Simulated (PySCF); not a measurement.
**C3H6O, SMILES `CC(C)=O`: what the electrons do**

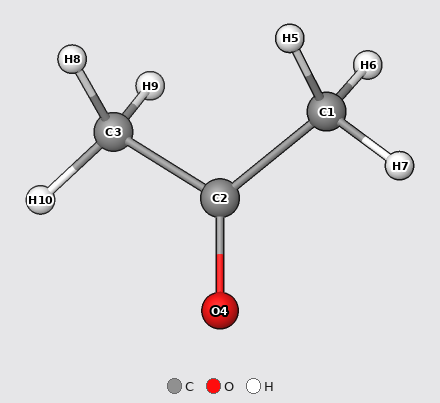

The molecule, with its atoms numbered as below. No frequency check shows the geometry to be a minimum.

Cartesian coordinates (Å):

```
C1       1.2678    0.6204   -0.0001
C2       0.0001   -0.1982    0.0000
C3      -1.2686    0.6190    0.0002
O4       0.0011   -1.4017   -0.0001
H5       1.2941    1.2590    0.8800
H6       1.2932    1.2597   -0.8802
H7       2.1366   -0.0322    0.0006
H8      -1.2961    1.2569    0.8803
H9      -1.2956    1.2576   -0.8799
H10     -2.1367   -0.0346   -0.0006
```

Part 1: Bonding charge

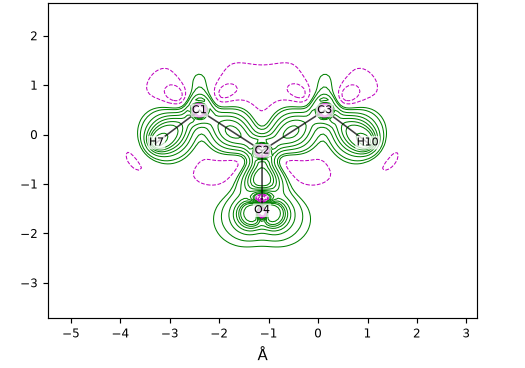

Deformation density (molecule less spherical, spin-averaged free atoms) in the plane of C1, C2, C3, O4, H7 and H10; contours at ±0.05 to ±0.8 e/Å³; solid green lines: gain, dashed magenta lines: loss.

Computed with PySCF, r2SCAN/def2-TZVP, geometry: GFN2-xTB.

How much density has each bond in this plane gained at its critical point, relative to the free atoms?

Answer. C1–H7 and C3–H10: +0.70 e/Å³ at the bond critical point (bond length 1.09 Å, Mayer order 1.0). C2–O4: +0.66 e/Å³ at the bond critical point (bond length 1.20 Å, Mayer order 2.1). C1–C2 and C2–C3: +0.54 e/Å³ at the bond critical point (bond length 1.51 Å, Mayer order 1.0). In all, 2.1 electrons gather in the regions of gain relative to the promolecule.

Where do the Hirshfeld charges lie?

Answer. The highest Hirshfeld charge is on C2 (+0.17 e), the lowest on O4 (−0.24 e).

```tsv
atom	charge (e)
C1	−0.12
C2	+0.17
C3	−0.12
O4	−0.24
H5	+0.05
H6	+0.05
H7	+0.05
H8	+0.05
H9	+0.05
H10	+0.05
```

Part 2: Bond critical points

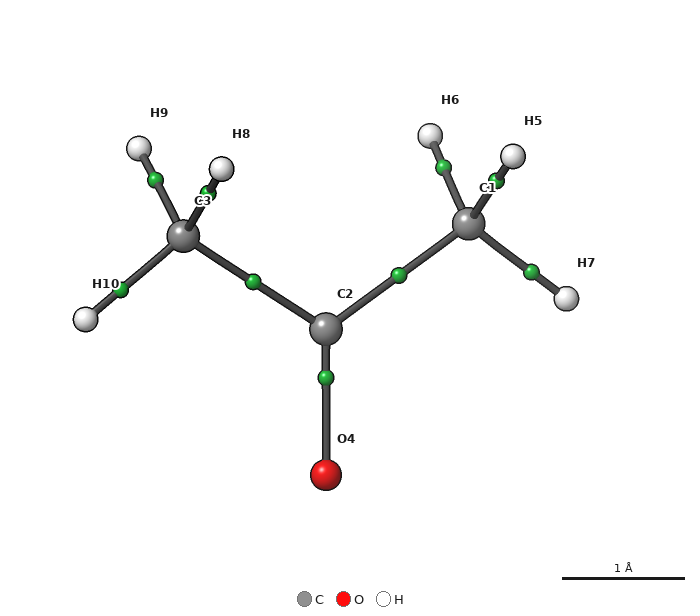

Molecular graph of the electron density (QTAIM): bond paths, bond critical points (green), ring points (magenta, if any); weak paths are dashed.

How many critical points of each kind are there, and does the count close?

Answer. 10 nuclei, 9 bond, 0 ring and 0 cage critical points: 10 − 9 + 0 − 0 = 1, as the Poincaré–Hopf relation requires.

What does the calculation give at each kind of bond critical point?

Answer.
```json
{"bond": "C2–O4", "length (Å)": "1.203", "ρ (a.u.)": "0.424", "∇²ρ (a.u.)": "+0.07", "ε": "0.07", "H (a.u.)": "−0.765"}
{"bond": "C1–H7 (2 alike)", "length (Å)": "1.087", "ρ (a.u.)": "0.281", "∇²ρ (a.u.)": "−0.97", "ε": "0.01", "H (a.u.)": "−0.283"}
{"bond": "C3–H8 (4 alike)", "length (Å)": "1.087", "ρ (a.u.)": "0.276", "∇²ρ (a.u.)": "−0.93", "ε": "0.01", "H (a.u.)": "−0.278"}
{"bond": "C1–C2 (2 alike)", "length (Å)": "1.509", "ρ (a.u.)": "0.261", "∇²ρ (a.u.)": "−0.68", "ε": "0.05", "H (a.u.)": "−0.234"}
```

What kind of interaction is C1–H7?

Answer. Shared-shell (covalent): ρ = 0.281, ∇²ρ = −0.97, H = −0.283 a.u.

Part 3: Local ionisation energy

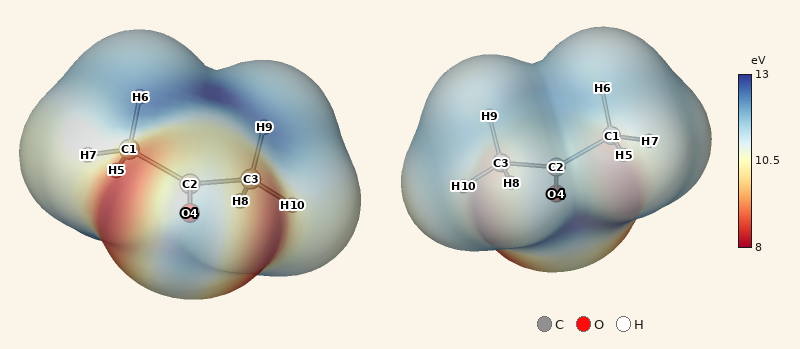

Average local ionisation energy on the surface of electron density 0.001 a.u. (back view left, front view right).

Locate the minima of the map.

Answer. The lowest value is 8.2 eV, near O4 (1.86 Å) and H10 (2.05 Å). Further minima include 10.9 eV, 1.4 Å from H9, and at like points elsewhere. For comparison, the highest occupied orbital lies at −5.9 eV.

Part 4: Excited states

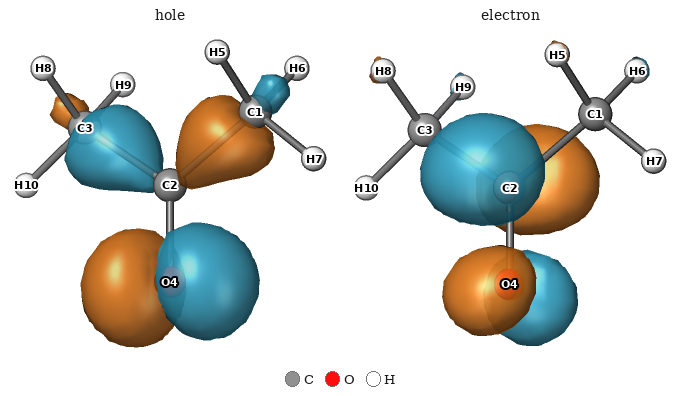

Leading natural transition orbital pair of S₁ (TDA singlet states); the surfaces enclose about 70 % of each orbital's density.

PySCF calculation, CAM-B3LYP/6-311+G**, gas phase; geometry: GFN2-xTB.

Characterise the state.

Answer. 4.56 eV (272 nm), f = 0.000 (dark), n → π*; the leading pair carries 100 %; hole on O4 (64 %), C2 (12 %) and C1 and C3 (9 % each), electron on C2 (43 %), O4 (33 %) and C1 and C3 (6 % each); their centroids lie 0.5 Å apart. In canonical orbitals it is mainly HOMO → LUMO+1 (92 %). The HOMO–LUMO gap is 9.46 eV.

Part 5: Removing or adding an electron

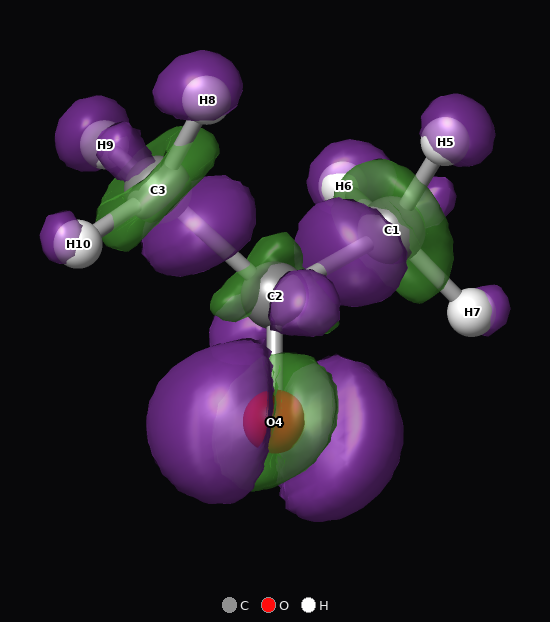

Fukui function f⁻ = ρ(N) − ρ(N−1) at fixed geometry, surfaces at ±0.04 e/Å³ (purple positive, green negative).

Computed with PySCF, B3LYP/def2-SVPD, geometry: GFN2-xTB.

On which atoms does the density change most on removal of an electron?

Answer. f⁻ (Hirshfeld-condensed) is largest on O4 (0.38); the vertical ionisation energy is 9.73 eV (the stability of the cation's solution wasn't checked). Condensed values hint at sites of electrophilic attack but needn't mark the atom that reacts. Orbital relaxation makes it negative in places (0.27 e in all).

Part 6: Localised orbitals

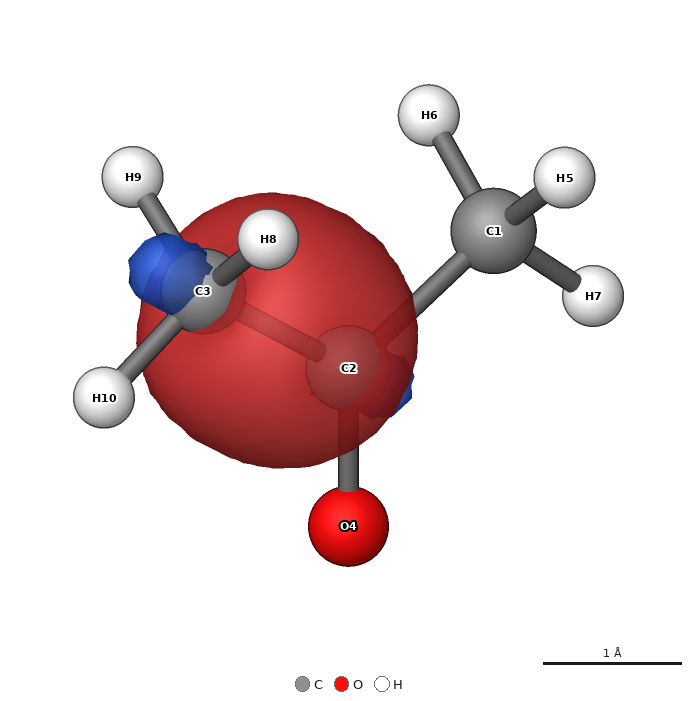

Intrinsic bond orbitals (IBO), occupied; each surface holds about 85 % of the orbital's density. Energies are diagonal elements of the Fock matrix.

PySCF calculation, TPSSh/aug-cc-pVDZ, gas phase; geometry: GFN2-xTB.

What does this orbital represent?

Answer. σ bond C3–C2 (C3 50 %, C2 50 %; −14.9 eV).

Part 7: Stretching a bond

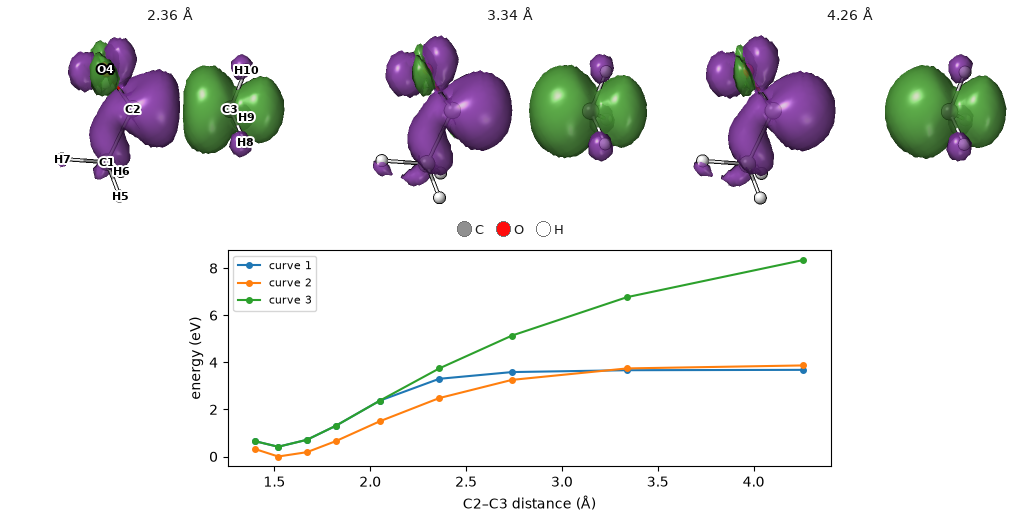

Rigid stretch of the C2–C3 bond. Broken-symmetry UHF spin density at ±0.03 e/Å³ (purple: α, green: β). Below: energies along the scan, from the lowest point of the three curves.

Computed with PySCF, def2-SVP basis, geometry: GFN2-xTB.

How does the broken-symmetry solution share the spin, and how far is it from a pure singlet?

Answer. At 4.26 Å excess α spin lies mostly on C2 and excess β on C3; the two could be swapped at no cost. ⟨S²⟩ is 0.59 at 2.36 Å, 1.00 at 3.34 Å and 1.02 at 4.26 Å, against 0 for a pure singlet and 1 for an equal mix of singlet and triplet.

Which curve is which method?

Answer. Curve 1 is UHF. Curve 2 is CASSCF(2,2). Curve 3 is RHF. RHF rises too steeply because it keeps both electrons in one orbital and so mixes in ionic fragments.

Where does the UHF solution part from RHF?

Answer. Between 2.05 Å (⟨S²⟩ = 0, the two coincide) and 2.36 Å (⟨S²⟩ = 0.59); at 4.26 Å ⟨S²⟩ is 1.02 and UHF lies 4.7 eV below RHF.

How much energy does the stretch cost?

Answer. By CASSCF, 3.9 eV from the lowest point of the scan (1.52 Å) to 4.26 Å; RHF gives 7.9 eV from its own lowest point. The fragments aren't relaxed and dynamic correlation is missing, so this isn't a bond dissociation energy.

The PySCF runs shown took 28 s, 2.3 min, 51 s, 23 s and 110 s on 1 thread of Intel(R) Xeon(R) Platinum 8259CL CPU @ 2.50GHz (Skylake/Cascade Lake) (shared host).
